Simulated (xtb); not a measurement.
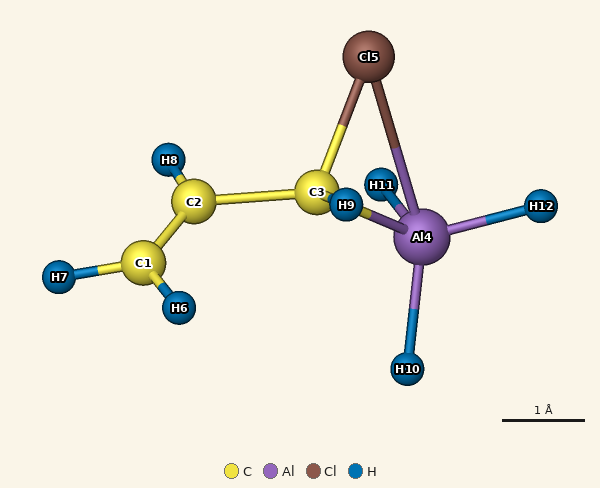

Fig. 1: The starting structure (ball-and-stick view, seen at a tilt; atoms are numbered from 1 in the order of the input). Sticks mark near contacts. Bond lengths as drawn: Al–C 2.06 Å, Al–Cl 2.60 Å, Al–H 1.54 to 1.67 Å, C–C 1.22 to 1.52 Å, C–Cl 1.81 Å and C–H 0.99 to 1.16 Å.

# Run report: C3H7AlCl (charge −1), geometry relaxation (part 1 of 3)

- system: C3H7AlCl, charge −1
- method: GFN2-xTB (xtb 6.7.1)

**Input (coord)**
```
$coord
     -3.066269609818     -0.612970463045      2.888427484229  c
     -2.311210639462     -0.819252966809      0.727261099062  c
     -0.352396127720      0.911112553727     -0.451625646524  c
      3.268073462667     -0.005499103023     -1.537405585951  al
     -0.820235624394      1.547194367276     -3.787048948273  cl
     -2.547256329689      0.797369938286      4.004669808784  h
     -4.223103251530     -1.981680197850      3.778885331414  h
     -2.546991768032     -2.224982436396     -0.472658298291  h
     -0.673914130564      2.914997033541      0.361032176110  h
      4.631416375278     -0.647684731954      1.159989484340  h
      3.246889632810     -2.608464558866     -3.326825047881  h
      4.624084237914      2.203174996917     -2.881624470181  h
$end
```

**File xtb.inp**
```
$opt
   hessian=old
$end
```

Hardware: 1 thread of Intel Xeon @ 2.50GHz (Skylake/Cascade Lake), 189 GiB of memory available, shared host.

Run as:
```bash
xtb -o tight --gfn2 -I xtb.inp --chrg -1 -- coord > out.txt
```

**Log**
```
* xtb version 6.7.1
   ID    Z sym.   atoms
    1    6 c      1-3
    2   13 al     4
    3   17 cl     5
    4    1 h      6-12

           -------------------------------------------------
          |                Calculation Setup                |
           -------------------------------------------------

          program call               : xtb -o tight --gfn2 -I xtb.inp --chrg -1 -- coord
          coordinate file            : coord
          omp threads                :                     1

           -------------------------------------------------
          |                 G F N 2 - x T B                 |
           -------------------------------------------------

      * Hamiltonian:
        H0-scaling (s, p, d)           1.850000    2.230000    2.230000
        zeta-weighting                 0.500000
      * Dispersion:
        s8                             2.700000
        a1                             0.520000
        a2                             5.000000
        s9                             5.000000
      * Repulsion:
        kExp                           1.500000    1.000000
        rExp                           1.000000
      * Coulomb:
        alpha                          2.000000
        third order                    shell-resolved
        anisotropic                    true
        a3                             3.000000
        a5                             4.000000
        cn-shift                       1.200000
        cn-exp                         4.000000
        max-rad                        5.000000

          ...................................................
          :                      SETUP                      :
          :.................................................:
          :  # basis functions                  39          :
          :  # atomic orbitals                  37          :
          :  # shells                           19          :
          :  # electrons                        30          :
          :  max. iterations                   250          :
          :  Hamiltonian                  GFN2-xTB          :
          :  restarted?                      false          :
          :  GBSA solvation                  false          :
          :  PC potential                    false          :
          :  electronic temp.          300.0000000     K    :
          :  accuracy                    1.0000000          :
          :  -> integral cutoff          0.2500000E+02      :
          :  -> integral neglect         0.1000000E-07      :
          :  -> SCF convergence          0.1000000E-05 Eh   :
          :  -> wf. convergence          0.1000000E-03 e    :
          :  Broyden damping             0.4000000          :
          :  net charge                         -1          :
          :  unpaired electrons                  0          :
          ...................................................

 iter      E             dE          RMSdq      gap      omega  full diag
   1    -15.8712702 -0.158713E+02  0.821E+00    3.63       0.0  T
   2    -15.9897701 -0.118500E+00  0.848E+00    4.87       1.0  T
   3    -16.0127221 -0.229520E-01  0.620E+00    4.71       1.0  T
   4    -16.0182904 -0.556830E-02  0.289E+00    4.37       1.0  T
   5    -16.0253632 -0.707286E-02  0.103E+00    4.30       1.0  T
   6    -16.0259829 -0.619678E-03  0.321E-01    4.39       1.0  T
   7    -16.0262306 -0.247722E-03  0.202E-01    4.40       1.0  T
   8    -16.0262996 -0.689642E-04  0.156E-01    4.40       1.0  T
   9    -16.0263852 -0.856018E-04  0.841E-02    4.42       1.0  T
  10    -16.0264142 -0.290096E-04  0.382E-02    4.41       1.0  T
  11    -16.0264160 -0.173888E-05  0.133E-02    4.41       2.2  T
  12    -16.0264172 -0.125444E-05  0.611E-03    4.41       4.7  T
  13    -16.0264172 -0.193846E-07  0.451E-03    4.41       6.4  T
  14    -16.0264174 -0.128269E-06  0.164E-03    4.41      17.6  T
  15    -16.0264174 -0.292535E-08  0.121E-03    4.41      23.9  T
  16    -16.0264174 -0.643857E-08  0.173E-04    4.41     167.3  T
  17    -16.0264174 -0.174438E-10  0.486E-05    4.41     593.5  T

   *** convergence criteria satisfied after 17 iterations ***

         #    Occupation            Energy/Eh            Energy/eV
      -------------------------------------------------------------
         1        2.0000           -0.9037230             -24.5916
       ...           ...                  ...                  ...
         9        2.0000           -0.2992389              -8.1427
        10        2.0000           -0.2912491              -7.9253
        11        2.0000           -0.2681292              -7.2962
        12        2.0000           -0.2586586              -7.0385
        13        2.0000           -0.2174844              -5.9181
        14        2.0000           -0.2119695              -5.7680
        15        2.0000           -0.2049880              -5.5780 (HOMO)
        16                         -0.0428788              -1.1668 (LUMO)
        17                          0.0022510               0.0613
        18                          0.0415249               1.1300
        19                          0.0506981               1.3796
        20                          0.0706602               1.9228
       ...                                ...                  ...
        37                          1.2229876              33.2792
      -------------------------------------------------------------
                  HL-Gap            0.1621092 Eh            4.4112 eV
             Fermi-level           -0.1239334 Eh           -3.3724 eV

 SCC (total)                   0 d,  0 h,  0 min,  0.023 sec
 SCC setup                      ...        0 min,  0.000 sec (  0.735%)
 Dispersion                     ...        0 min,  0.000 sec (  0.425%)
 classical contributions        ...        0 min,  0.000 sec (  0.142%)
 integral evaluation            ...        0 min,  0.002 sec (  9.909%)
 iterations                     ...        0 min,  0.015 sec ( 64.677%)
 molecular gradient             ...        0 min,  0.005 sec ( 23.206%)
 printout                       ...        0 min,  0.000 sec (  0.785%)

         :::::::::::::::::::::::::::::::::::::::::::::::::::::
         ::                     SUMMARY                     ::
         :::::::::::::::::::::::::::::::::::::::::::::::::::::
         :: total energy             -15.785758714875 Eh    ::
         :: gradient norm              0.265646641233 Eh/a0 ::
         :: HOMO-LUMO gap              4.411216645358 eV    ::
         ::.................................................::
         :: SCC energy               -16.026404852230 Eh    ::
         :: -> isotropic ES            0.130680554594 Eh    ::
         :: -> anisotropic ES          0.005674322844 Eh    ::
         :: -> anisotropic XC         -0.002707904719 Eh    ::
         :: -> dispersion             -0.011513441805 Eh    ::
         :: repulsion energy           0.240646137354 Eh    ::
         :: add. restraining           0.000000000000 Eh    ::
         :: total charge              -1.000000000000 e     ::
         :::::::::::::::::::::::::::::::::::::::::::::::::::::

      -----------------------------------------------------------
     |                   =====================                   |
     |                        A N C O P T                        |
     |                   =====================                   |
     |               Approximate Normal Coordinate               |
     |                Rational Function Optimizer                |
      -----------------------------------------------------------
      -----------------------------------------------------------
     |                   =====================                   |
     |                        A N C O P T                        |
     |                   =====================                   |
     |               Approximate Normal Coordinate               |
     |                Rational Function Optimizer                |
      -----------------------------------------------------------

          ...................................................
          :                      SETUP                      :
          :.................................................:
          :   optimization level             tight          :
          :   max. optcycles                   200          :
          :   ANC micro-cycles                  20          :
          :   degrees of freedom                30          :
          :.................................................:
          :   RF solver                   davidson          :
          :   write xtbopt.log                true          :
          :   linear?                        false          :
          :   energy convergence         0.1000000E-05 Eh   :
          :   grad. convergence          0.8000000E-03 Eh/α :
          :   maxmium RF displ.          1.0000000          :
          :   Hlow (freq-cutoff)         0.1000000E-01      :
          :   Hmax (freq-cutoff)         5.0000000          :
          :   S6 in model hess.         20.0000000          :
          ...................................................

generating ANC from exact Hessian ...
Using Lindh-Hessian (1995)
 Shifting diagonal of input Hessian by    9.4551464686430456E-003
 Lowest  eigenvalues of input Hessian
    0.000000    0.000000    0.000000    0.000000    0.000000    0.000000
    0.010000    0.011338    0.011777    0.013259    0.014062    0.015189
    0.017389    0.018844    0.026188    0.033138    0.034648    0.052814
 Highest eigenvalues
    0.727719    0.854856    1.089951    1.304492    2.007316    2.561002

........................................................................
.............................. CYCLE    1 ..............................
........................................................................

 iter      E             dE          RMSdq      gap      omega  full diag
   1    -16.0264174 -0.160264E+02  0.151E-05    4.41       0.0  T
   2    -16.0264174 -0.632383E-12  0.107E-05    4.41    2703.2  T
   3    -16.0264174 -0.994760E-13  0.695E-06    4.41    4153.2  T
     SCC iter.                  ...        0 min,  0.004 sec
     gradient                   ...        0 min,  0.006 sec
 * total energy  :   -15.7857587 Eh     change       -0.1628919E-10 Eh
   gradient norm :     0.2656466 Eh/α   predicted     0.0000000E+00 (-100.00%)
   displ. norm   :     0.3204072 α      lambda       -0.6221604E-01
   maximum displ.:     0.1596884 α      in ANC's #23, #24, #25, ...

........................................................................
.............................. CYCLE    2 ..............................
........................................................................

 iter      E             dE          RMSdq      gap      omega  full diag
   1    -15.9914500 -0.159914E+02  0.836E-01    3.68       0.0  T
   2    -15.9919417 -0.491742E-03  0.656E-01    3.85       1.0  T
   3    -15.9920101 -0.684024E-04  0.313E-01    3.81       1.0  T
   4    -15.9923731 -0.362953E-03  0.114E-01    3.84       1.0  T
   5    -15.9923950 -0.219567E-04  0.454E-02    3.85       1.0  T
   6    -15.9923975 -0.250445E-05  0.221E-02    3.85       1.3  T
   7    -15.9923988 -0.129359E-05  0.174E-02    3.85       1.7  T
   8    -15.9923993 -0.517588E-06  0.821E-03    3.85       3.5  T
   9    -15.9923995 -0.207857E-06  0.406E-03    3.85       7.1  T
  10    -15.9923996 -0.601984E-07  0.204E-03    3.85      14.2  T
  11    -15.9923996 -0.609855E-08  0.569E-04    3.85      50.7  T
  12    -15.9923996 -0.307816E-09  0.230E-04    3.85     125.7  T
     SCC iter.                  ...        0 min,  0.009 sec
     gradient                   ...        0 min,  0.006 sec
 * total energy  :   -15.8218106 Eh     change       -0.3605189E-01 Eh
   gradient norm :     0.0686537 Eh/α   predicted    -0.3430159E-01 (  -4.85%)
   displ. norm   :     0.1723863 α      lambda       -0.6124231E-02
   maximum displ.:     0.0647788 α      in ANC's #8, #6, #11, ...

........................................................................
.............................. CYCLE    3 ..............................
........................................................................

 iter      E             dE          RMSdq      gap      omega  full diag
   1    -15.9876531 -0.159877E+02  0.660E-01    3.70       0.0  T
   2    -15.9877562 -0.103104E-03  0.523E-01    3.76       1.0  T
   3    -15.9876055  0.150662E-03  0.266E-01    3.74       1.0  T
   4    -15.9879166 -0.311136E-03  0.760E-02    3.76       1.0  T
   5    -15.9879391 -0.224873E-04  0.243E-02    3.76       1.2  T
   6    -15.9879400 -0.879070E-06  0.141E-02    3.76       2.0  T
   7    -15.9879403 -0.325133E-06  0.840E-03    3.76       3.4  T
   8    -15.9879405 -0.129696E-06  0.491E-03    3.76       5.9  T
   9    -15.9879405 -0.787763E-07  0.281E-03    3.76      10.3  T
  10    -15.9879406 -0.270243E-07  0.125E-03    3.76      23.1  T
  11    -15.9879406 -0.301607E-08  0.422E-04    3.76      68.5  T
  12    -15.9879406 -0.147404E-09  0.136E-04    3.76     212.3  T
     SCC iter.                  ...        0 min,  0.010 sec
     gradient                   ...        0 min,  0.005 sec
 * total energy  :   -15.8256467 Eh     change       -0.3836135E-02 Eh
   gradient norm :     0.0257250 Eh/α   predicted    -0.3153110E-02 ( -17.81%)
   displ. norm   :     0.0966170 α      lambda       -0.1128489E-02
   maximum displ.:     0.0356017 α      in ANC's #10, #17, #2, ...

........................................................................
.............................. CYCLE    4 ..............................
........................................................................
```

The xtb run behind this (12 atoms in its input) needed 0.28 s (wall time) on one thread of Intel Xeon at 2.5 GHz (Skylake/Cascade Lake). The machine was shared with other jobs, which can slow a run.
